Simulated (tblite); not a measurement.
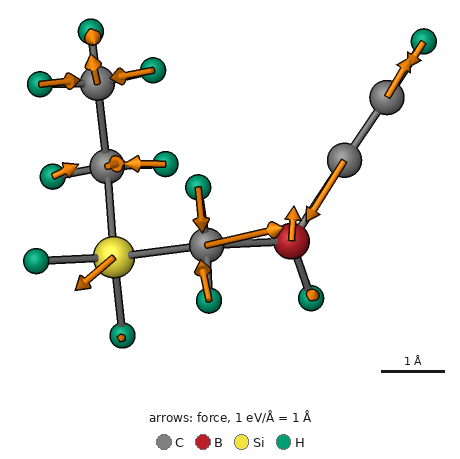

Starting geometry of C$_{5}$H$_{11}$BSi with the computed forces as orange arrows. Style: ball-and-stick. Shown at a tilt.

Theory: GFN2-xTB geometry optimisation, gas phase in tblite. 

What follows when this structure is relaxed?

It isn't relaxed: the largest force vector, on a C atom, is 1.69 eV/Å. The final displacements have little in common with the starting forces (cosine between the two patterns 0.09). The largest move after the best rigid fit is that of an H atom, 0.86 Å. By element the largest moves are H 0.86 Å, C 0.60 Å, B 0.17 Å, Si 0.05 Å. Near-neighbour distances that change, for instance: C–Si 1.864 → 1.919 Å, B–C 1.537 → 1.507 Å, B–C 1.583 → 1.555 Å, C–H 1.117 → 1.090 Å. Bond angles that change, for instance: B–C–H 109.0° → 112.9°, Si–C–H 108.7° → 106.0°, C–Si–H 109.9° → 107.3°. Among other motions, groups turn about B–C by about 25°. Over 93 geometry steps the energy falls by 18.2 kJ/mol. The run took 0.51 s on 1 thread of Arm Neoverse V2 (shared host).
